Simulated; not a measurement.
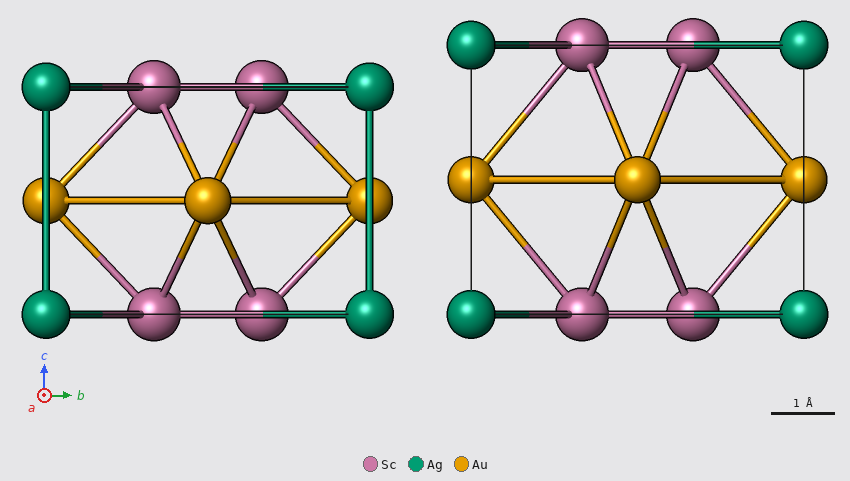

Two geometries of crystalline Sc$_{2}$AgAu$_{3}$ (built on the ScCo3B2 type) (coarse preliminary run), drawn at one scale. One is the start of a relaxation, the other its converged end. A ball-and-stick model of the cell of the calculation, seen along the a axis.

Theory: DFT PBE, scalar-relativistic, plane waves, PAW. Settings: plane-wave cutoff 420 eV; k-point mesh 3 × 3 × 6; occupations gaussian; smearing width 0.1 eV; no spin polarisation; cell and atoms relaxed; force threshold 0.04 eV/Å; at most 70 steps.

Which geometry has the lower energy?

Answer. The right one is the relaxed one. Case: ScCo3B2 type (P6/mmm, No. 191). The atoms keep their places relative to the cell (all moves are under 0.005 Å). The drawn cell changes as follows: a = b 5.956 → 6.129 Å (+2.9 %), c 3.627 → 4.294 Å (+18.4 %); the volume changes by +25.4 %. Some distances before and after: Ag–Ag 3.627 → 4.294 Å, Au–Sc 2.499 → 2.782 Å, Ag–Sc 3.439 → 3.539 Å, Au–Au 2.978 → 3.064 Å. The space group stays P6/mmm (No. 191). Over 6 accepted moves (8 points after the start) the energy falls by 471 meV per atom. All forces vanish by symmetry, so only the cell relaxes. The pressure goes from 30.82 to −0.02 GPa. The SCF was repeated twice at an unchanged geometry on a basis and grid sized afresh for the cell, which shifted the energy by 5.9 meV per atom at most.

The PBE cell relaxation behind this (6 atoms in its input) needed 48 s of wall time on one thread of Arm Neoverse V2, with a peak memory of 0.46 GiB. Launch command: `dft run input.yaml --threads 1 --pin off --max-ram 2560MiB --backend cpu --events-out ev --progress --plain --runs-dir out`. The host was shared, so the time is rough. The program was a development build.
